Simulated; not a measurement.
# Calculations on CHBClF

## 1. Relaxation

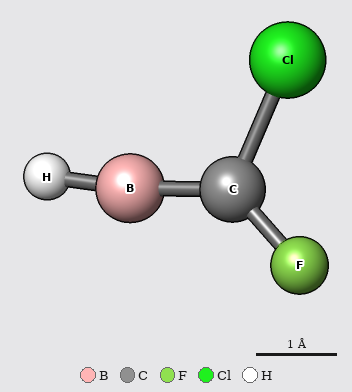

This is the input geometry for a relaxation of CHBClF. A ball-and-stick model, seen at a tilt.

The run was meant to prepare an end point of a later path (hydrogen shift) calculation, from a guessed geometry; whether the relaxed structure still is that end point isn't judged here.

Computed with RKS PBE0-D4/def2-mTZVP.

Input
```yaml
crystal:
  periodic: [false, false, false]
  atoms:
    - { symbol: B, position_ang: [0.79883, 0.21238, 0.46312] }
    - { symbol: C, position_ang: [-0.41357, 0.13972, -0.21439] }
    - { symbol: F, position_ang: [-1.32698, 1.02862, -0.6301] }
    - { symbol: Cl, position_ang: [-0.85728, -1.51805, -0.62693] }
    - { symbol: H, position_ang: [1.799, 0.13733, 1.0083] }
basis:
  gaussian: { orbitals: def2-mTZVP }
hamiltonian:
  xc: pbe0
  dispersion: d4
relax:
  f_tol: 0.02
  max_steps: 50
```

Command:
```bash
dft run input.yaml --threads 2 --pin off --max-ram 3072MiB --backend cpu --events-out ev --progress --plain --runs-dir out
```

### What does the optimiser find from here?

Over 5 accepted moves (6 points after the start) the energy falls by 0.031 eV. Largest force component: 0.8 eV/Å at the start, 0.013 eV/Å at the end. The line search rejected the trial step at point 2 of the run, counted from 0. The atom that moves furthest after the best rigid fit is H5 (0.074 Å). By element the largest moves are H 0.074 Å, F 0.061 Å, Cl 0.059 Å, C 0.052 Å, B 0.022 Å. Among the contacts that change: B1–H5 1.142 → 1.170 Å, C2–Cl4 1.765 → 1.745 Å, C2–F3 1.341 → 1.331 Å. Among the angles between lasting bonds that change: B1–C2–F3 135.3° → 130.0°, C2–B1–H5 173.2° → 176.5°, B1–C2–Cl4 112.5° → 115.6°.

Final geometry:

```xyz
5

B     0.7902    0.1930    0.4564
C    -0.4212    0.0895   -0.2238
F    -1.2745    1.0390   -0.6000
Cl   -0.9077   -1.5299   -0.6560
H     1.8132    0.2084    1.0234
```

The end point in the same view:

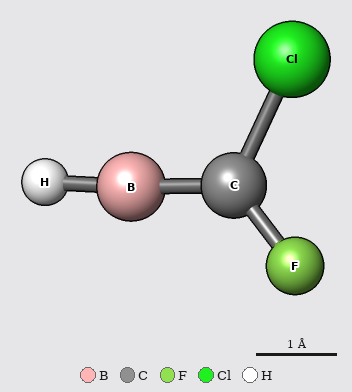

## 2. Relaxation

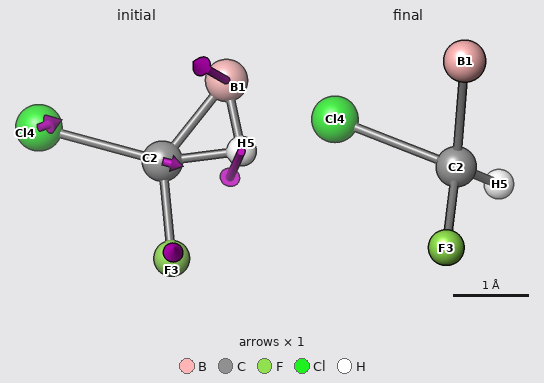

The structure of CHBClF before (left) and after (right) a relaxation, at one scale. The purple arrows give the displacements, at their true length.

The picture is a ball-and-stick view, seen at a tilt.

The run was meant to prepare an end point of a later path (hydrogen shift) calculation, from a guessed geometry; whether the relaxed structure still is that end point isn't judged here.

The calculation used RKS PBE0-D4/def2-mTZVP. (no spin polarisation; force threshold 0.02 eV/Å; at most 50 steps)

> What changed between the two?

The atom that moves furthest after the best rigid fit is H5 (1.18 Å). Largest moves by element: H 1.18 Å, B 0.91 Å, F 0.54 Å, Cl 0.39 Å, C 0.30 Å. Near-neighbour distances that change, for instance: B1–H5 0.995 → 2.362 Å, B1–Cl4 2.632 → 2.301 Å, B1–C2 1.391 → 1.600 Å, C2–Cl4 1.765 → 1.840 Å. Bonds break, among them: B1–H5 (0.99 → 2.36 Å). Among the angles between lasting bonds that change: B1–C2–H5 45.3° → 121.7°, Cl4–C2–H5 157.8° → 107.3°, B1–C2–Cl4 112.5° → 83.7°. The energy falls by 623.1 kJ/mol in 20 accepted moves (21 points after the start). Largest force component: 9.9 eV/Å at the start, 0.0062 eV/Å at the end. The line search rejected the trial step at point 20 of the run, counted from 0. Cost: 18 s on 2 threads of Intel(R) Xeon(R) 6975P-C (Granite Rapids), with other jobs on the host, peak memory 0.16 GiB.

## 3. Path

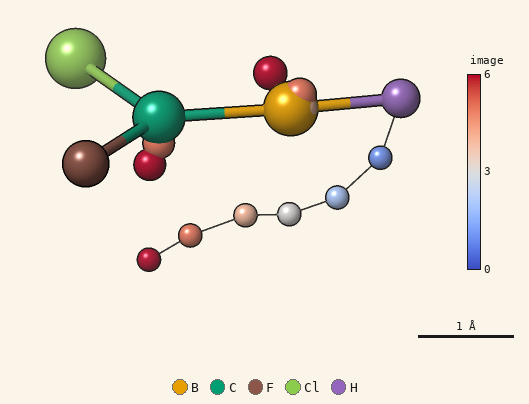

A nudged-elastic-band calculation for CHBClF. Images are numbered from 0 (start) to 6 (end). The start is drawn whole; smaller spheres mark the moving atoms (B, C, H) in the later images, joined by lines and coloured by the number of the image. The picture is a ball-and-stick view, seen from a free direction.

All numbers below come from RKS PBE0-D4/def2-mTZVP. Run with 5 movable images; climbing image; force threshold 0.05 eV/Å; iteration limit 60; starting path through a guess of the saddle point.

What moves, how far, and at what cost in energy?

Answer. A hydrogen atom shifts from one atom to another. Breaking: B–H (1.17 → 2.36 Å). Forming: C–H (2.56 → 1.09 Å). The energy climbs by 199.2 kJ/mol to image 4 and then falls by 86.4 kJ/mol, so the end point sits at +112.7 kJ/mol. The band is converged.
